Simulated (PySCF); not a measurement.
# C3H7ClO2Si: a changed input and its effect

System: C3H7ClO2Si, SMILES ClC[SiH]1OCCO1.
Method of the first run: GIAO PBE0/cc-pVDZ NMR shielding, non-relativistic, gas phase (PySCF 2.14.0).

The geometry comes from this level: GFN2-xTB. Text and figures count atoms from 1; the logs count them from 0 in places.

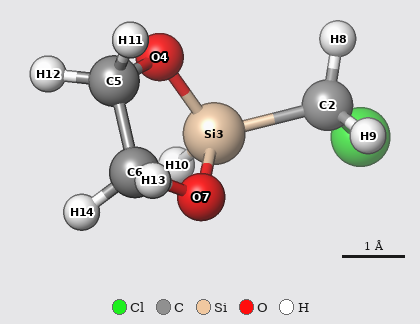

Fig. 1: The structure as given in the input (ball-and-stick view, seen at a tilt; atoms are numbered from 1 in the order of the input).

### Input file, the first run
```
{"job": {"kind": "nmr", "xc": "PBE0", "basis": "cc-pVDZ", "pop": false, "scf": {"aux": "def2-universal-jkfit"}}, "charge": 0, "multiplicity": 1}
Cl     3.500735    -1.259160     0.209582
C      2.293407     0.028533     0.396016
Si     0.608018    -0.611076    -0.200359
O     -0.146290     0.455322    -1.187778
C     -1.452897     0.728844    -0.769257
C     -1.713615    -0.028258     0.555776
O     -0.504167    -0.571723     0.999857
H      2.648957     0.870035    -0.192879
H      2.298327     0.305394     1.447454
H      0.691709    -1.924803    -0.825988
H     -1.549997     1.809963    -0.637317
H     -2.148980     0.401678    -1.545589
H     -2.098478     0.635789     1.332790
H     -2.427406    -0.841011     0.395526
```

The first line tells a small driver script what to run in PySCF; the rest is the geometry in Å.

Launched with:
```bash
OMP_NUM_THREADS=1 python <driver script> task.json out
```

Hardware: 1 CPU thread, shared host.

### Output (the first run)
```
final grid: 117320 points
cycle   1  E = -1018.0244697978  dE =  1.123e+00  |g| = 8.531e-01  |ddm| = 6.740e+00
cycle   2  E = -1017.8581275724  dE =  1.663e-01  |g| = 1.269e+00  |ddm| = 2.821e+00
cycle   3  E = -1018.1614266379  dE = -3.033e-01  |g| = 7.017e-02  |ddm| = 1.639e+00
cycle   4  E = -1018.1624576745  dE = -1.031e-03  |g| = 2.264e-02  |ddm| = 1.725e-01
cycle   5  E = -1018.1625901080  dE = -1.324e-04  |g| = 5.401e-03  |ddm| = 6.192e-02
cycle   6  E = -1018.1625966785  dE = -6.570e-06  |g| = 1.260e-03  |ddm| = 9.741e-03
cycle   7  E = -1018.1625970872  dE = -4.087e-07  |g| = 3.332e-04  |ddm| = 2.811e-03
cycle   8  E = -1018.1625971149  dE = -2.765e-08  |g| = 1.090e-04  |ddm| = 7.656e-04
cycle   9  E = -1018.1625971177  dE = -2.811e-09  |g| = 2.983e-05  |ddm| = 2.148e-04
cycle  10  E = -1018.1625971179  dE = -2.101e-10  |g| = 6.929e-06  |ddm| = 4.991e-05
converged SCF energy = -1018.1625971179

GIAO shielding tensors (ppm)
atom      isotropic    diamagn.    paramagn.     s11        s22        s33       span
  0 Cl     971.634    1144.557    -172.923    889.209    927.003   1098.690    209.480
  1 C      170.956     246.402     -75.446    151.837    161.769    199.261     47.424
  2 Si     405.205     885.781    -480.576    385.257    413.492    416.867     31.610
  3 O      301.559     391.490     -89.932    257.028    289.113    358.535    101.507
  4 C      136.808     244.272    -107.465    104.540    125.811    180.072     75.533
  5 C      136.768     244.223    -107.455    102.935    127.037    180.331     77.397
  6 O      302.176     391.288     -89.112    260.979    287.372    358.177     97.198
  7 H       28.968      29.827      -0.859     23.012     28.815     35.078     12.065
  8 H       28.958      30.021      -1.063     23.210     28.734     34.928     11.718
  9 H       26.771      30.834      -4.063     22.684     25.303     32.325      9.641
 10 H       27.604      29.802      -2.198     22.797     25.792     34.223     11.426
 11 H       27.630      28.948      -1.318     23.335     25.739     33.816     10.481
 12 H       27.534      29.372      -1.838     23.210     25.743     33.651     10.441
 13 H       27.642      29.239      -1.597     22.774     25.831     34.322     11.549
```

The input of the second run differs as follows (lines with − go, lines with + come):
```diff
-"basis": "cc-pVDZ"
-"pop": false
-"scf": {"aux": "def2-universal-jkfit"}
+"basis": "pcSseg-1"
```

Predict how the results change.

The total energy of the second run is 40.7 kcal/mol higher, which measures the change of settings and not a stability. The HOMO goes from −7.85 to −8.03 eV. The LUMO goes from 0.76 to 0.50 eV. The dipole moment goes from 2.59 to 2.93 D. Of all shieldings, the largest change is that of Si3, by −68.7 ppm. The SCF takes 12 iterations against 10. The basis functions go from 141 to 168.

### Output (the second run)
```
coarse grid: 13024 points
cycle   1  E = -1017.9016496164  dE =  1.059e+00  |g| = 8.718e-01  |ddm| = 3.395e+00
cycle   2  E = -1017.7376352339  dE =  1.640e-01  |g| = 1.297e+00  |ddm| = 1.682e+00
cycle   3  E = -1018.0349984707  dE = -2.974e-01  |g| = 7.581e-02  |ddm| = 1.109e+00
cycle   4  E = -1018.0360861583  dE = -1.088e-03  |g| = 2.449e-02  |ddm| = 8.612e-02
cycle   5  E = -1018.0362112836  dE = -1.251e-04  |g| = 5.347e-03  |ddm| = 2.761e-02
cycle   6  E = -1018.0362169164  dE = -5.633e-06  |g| = 1.582e-03  |ddm| = 5.353e-03
final grid: 117320 points
cycle   7  E = -1018.0976894386  dE = -1.988e-05  |g| = 1.288e-02  |ddm| = 1.937e-02
cycle   8  E = -1018.0976577810  dE =  3.166e-05  |g| = 1.832e-02  |ddm| = 1.865e-02
cycle   9  E = -1018.0977207081  dE = -6.293e-05  |g| = 1.252e-03  |ddm| = 1.158e-02
cycle  10  E = -1018.0977209939  dE = -2.858e-07  |g| = 2.532e-04  |ddm| = 1.204e-03
cycle  11  E = -1018.0977210071  dE = -1.318e-08  |g| = 5.158e-05  |ddm| = 2.396e-04
cycle  12  E = -1018.0977210076  dE = -4.920e-10  |g| = 2.124e-05  |ddm| = 6.753e-05
converged SCF energy = -1018.0977210076

GIAO shielding tensors (ppm)
atom      isotropic    diamagn.    paramagn.     s11        s22        s33       span
  0 Cl     957.412    1144.367    -186.955    870.870    904.659   1096.706    225.836
  1 C      157.791     254.133     -96.342    139.802    149.439    184.131     44.328
  2 Si     336.509     880.624    -544.114    318.914    341.282    349.333     30.419
  3 O      294.340     397.818    -103.478    243.690    279.048    360.281    116.591
  4 C      121.761     243.727    -121.966     89.225    109.688    166.368     77.142
  5 C      121.831     243.853    -122.022     87.651    111.137    166.705     79.054
  6 O      295.400     397.515    -102.116    248.392    277.823    359.984    111.592
  7 H       28.789      30.393      -1.604     22.629     28.664     35.074     12.445
  8 H       28.779      30.591      -1.812     22.844     28.577     34.916     12.072
  9 H       26.783      29.268      -2.484     23.048     25.431     31.870      8.822
 10 H       27.447      29.089      -1.642     22.714     25.557     34.071     11.357
 11 H       27.487      28.320      -0.833     23.174     25.535     33.752     10.578
 12 H       27.390      28.674      -1.284     23.093     25.480     33.598     10.505
 13 H       27.507      28.636      -1.128     22.686     25.660     34.176     11.490
```

### The two runs side by side

```tsv
quantity	the first run	the second run
outcome	converged	converged
total energy (hartree)	−1018.162597	−1018.097721
HOMO (eV)	−7.85	−8.03
LUMO (eV)	0.76	0.50
dipole moment (D)	2.59	2.93
shielding of Cl1 (ppm)	971.6	957.4
shielding of C2 (ppm)	171.0	157.8
shielding of Si3 (ppm)	405.2	336.5
shielding of O4 (ppm)	301.6	294.3
shielding of C5 (ppm)	136.8	121.8
shielding of C6 (ppm)	136.8	121.8
shielding of O7 (ppm)	302.2	295.4
SCF iterations	10	12
basis functions	141	168
wall time (shared host)	43 s	66 s
```

Hardware for the timed runs behind this: one thread of Intel Xeon at 2.5 GHz. The machines were shared with other jobs.
